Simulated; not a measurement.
# Mg interstitial in GaN: how the atoms around it move

A Mg interstitial in GaN, a crystal with space group F4̄3m: neutral, in a supercell of 55 atoms. The atoms were relaxed with r²SCAN.

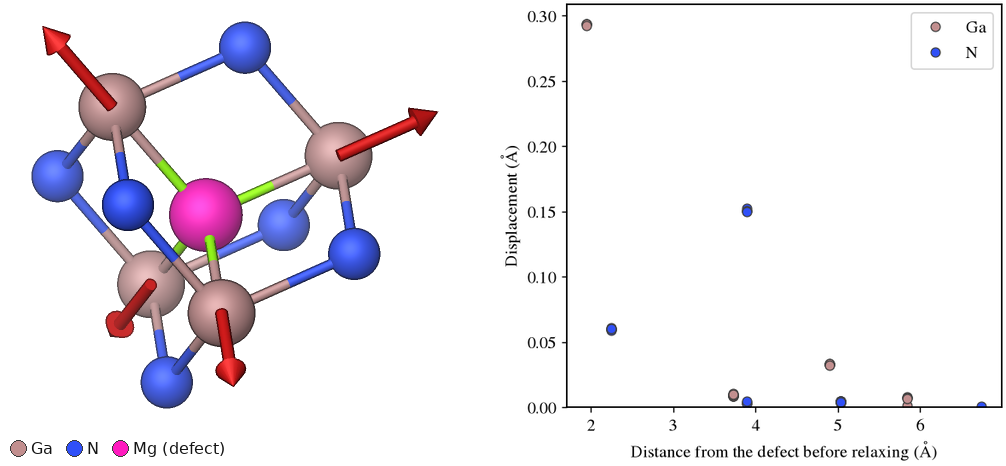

Left: the surroundings of the defect before relaxing, with arrows 5 times as long as the displacements. Right: how far each other atom moves.

The nearest neighbours of the Mg atom are four Ga. Their distance from it grows from 1.95 to 2.24 Å on average. Six N from farther out come as near as that, 2.19 Å away. The largest displacement of another atom is 0.29 Å; beyond 4.8 Å, half the shortest distance between a defect and its periodic image, no atom moves by more than 0.04 Å.

Measured cost: 3.2 min on 4 threads of AMD EPYC 7R13 (Zen 3), shared host (relaxation of atoms, r2SCAN, MgGa27N27, 55 atoms, k-mesh 2×2×2, cutoff 500 eV).
